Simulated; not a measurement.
**B3LYP/STO-3G run of GaH3 (SMILES [GaH3])**

Aim: the electronic atomisation energy of GaH3 at B3LYP/STO-3G, from 3 runs. 

The results are computed with an electronic-structure code.

## 1. The structure to begin with

The species is GaH3 (4 atoms), meant as a singlet with charge 0. SMILES: `[GaH3]`. Geometry: relaxed at PBE0-D4/def2-TZVP.

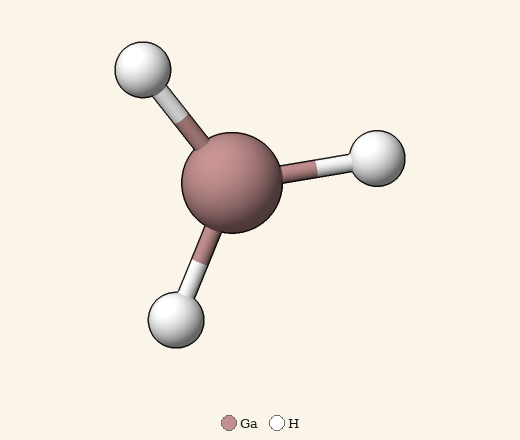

Viewed from a chosen angle; gallium pink, hydrogen white.

## 2. A single-point energy at B3LYP/STO-3G

molecule.yaml reads:

```yaml
crystal:
  periodic: [false, false, false]
  atoms:
    - {symbol: Ga, position_ang: [0.013400, -0.014900, -0.004600]}
    - {symbol: H, position_ang: [1.252400, 0.343800, 0.887700]}
    - {symbol: H, position_ang: [-0.552100, -1.477800, -0.009700]}
    - {symbol: H, position_ang: [-0.658400, 1.088700, -0.893700]}
basis:
  gaussian: {orbitals: STO-3G}
accuracy: high
hamiltonian: {xc: {name: B3LYP}}
total_charge: 0
```

The run is started by

```
dft run molecule.yaml --threads 1 --pin off --max-ram 2610MiB --events-out events.jsonl --progress --plain --runs-dir runs
```

Output:

```text
Warning: RAYON_NUM_THREADS=1 ignored (pool sized by the plan → 1); use --threads N
Functional definition: B3LYP
  name "B3LYP"
  parameter a0 = 0.2
  parameter ax = 0.72
  parameter ac = 0.81
  exchange = (1 - a0 - ax)*slater_x + ax*b88_x + a0*exact_x
  correlation = (1 - ac)*vwn_rpa_c + ac*lyp_c
262 factors; integrals over basis functions are off by at most 1.1e-8 eV
mean field evaluation 1: about -51327.7705 eV, gradient 3.9e2 eV
mean field evaluation 2: about -51765.9753 eV, gradient 7.1e1 eV
mean field evaluation 4: about -51201.8644 eV, gradient 2.4e2 eV
mean field evaluation 8: about -51788.3453 eV, gradient 5.8e1 eV
mean field evaluation 16: about -51809.5226 eV, gradient 6.8e-1 eV
mean field evaluation 32: about -51809.5240 eV, gradient 1.2e-4 eV
mean field evaluation 64: about -51803.3578 eV, gradient 4.0e1 eV
mean field evaluation 96: about -51802.4281 eV, gradient 4.5e1 eV
mean field evaluation 128: about -51808.5422 eV, gradient 7.5e0 eV
mean field -51809.52396460 eV, -1903.9648879424 hartree, gradient 2.1e-8 eV, S^2 0.000000; 12 other end points of the search recorded, 0 dependent functions left out
reference -51809.52398969 eV, -1903.9648888643 hartree; 17, 17 occupied and 4, 4 virtual orbitals, 262 factors
Total energy: -51809.52398969 eV, -1903.9648888643 hartree
```

Wall time 13 s (1 thread of Arm Neoverse V1, shared host).

## 3. The Ga atom

input.yaml reads:

```yaml
crystal:
  periodic: [false, false, false]
  atoms:
    - symbol: Ga
      position_ang: [0.000000, 0.000000, 0.000000]
basis:
  gaussian: {orbitals: STO-3G}
total_charge: 0
magnetization: {spin_polarized: true, initial_magnetization: 1}
hamiltonian: {xc: {name: B3LYP}}
accuracy: high
```

Run the same way, it converges to -1902.11534 Eh (log not shown).

## 4. The H atom at the same level

run.yaml reads:

```yaml
crystal:
  periodic: [false, false, false]
  atoms:
    - {symbol: H, position_ang: [0.000000, 0.000000, 0.000000]}
basis:
  gaussian:
    orbitals: STO-3G
magnetization:
  spin_polarized: true
  initial_magnetization: 1
accuracy: high
hamiltonian:
  xc: {name: B3LYP}
```

The run is started by

```
dft run run.yaml --threads 1 --pin off --max-ram 2610MiB --events-out events.jsonl --progress --plain --runs-dir runs
```

Output:

```text
Warning: RAYON_NUM_THREADS=1 ignored (pool sized by the plan → 1); use --threads N
Functional definition: B3LYP
  name "B3LYP"
  parameter a0 = 0.2
  parameter ax = 0.72
  parameter ac = 0.81
  exchange = (1 - a0 - ax)*slater_x + ax*b88_x + a0*exact_x
  correlation = (1 - ac)*vwn_rpa_c + ac*lyp_c
1 factors; integrals over basis functions are off by at most 4.6e-10 eV
mean field evaluation 1: about -12.7222 eV, gradient 0.0e0 eV
mean field evaluation 2: about -12.7222 eV, gradient 0.0e0 eV
mean field -12.72219657 eV, -0.4675321004 hartree, gradient 0.0e0 eV, S^2 0.750000; 0 other end points of the search recorded, 0 dependent functions left out
reference -12.72220983 eV, -0.4675325880 hartree; 1, 0 occupied and 0, 1 virtual orbitals, 1 factors
Total energy: -12.72220983 eV, -0.4675325880 hartree
```

It took 0.08 s on 1 thread of Arm Neoverse V1, shared host.

## 5. Summary of results

Level: B3LYP/STO-3G.

| quantity | value |
| --- | --- |
| molecule: total energy | -1903.96489 Eh |
| Ga atom: total energy | -1902.11534 Eh |
| Ga atom: ⟨S²⟩ | 1.643 |
| H atom: total energy | -0.46753 Eh |
| H atom: ⟨S²⟩ | 0.750 |
| electronic atomisation energy | 12.162 eV |

In words: Taking the molecule apart into free atoms costs 12.16 eV (280 kcal/mol), before zero-point energy and without spin-orbit coupling. In a minimal basis such a difference can be off by several eV, whatever the method. ⟨S²⟩ (Ga atom) is 1.64 where a pure doublet has 0.75: the reference is spin-contaminated.
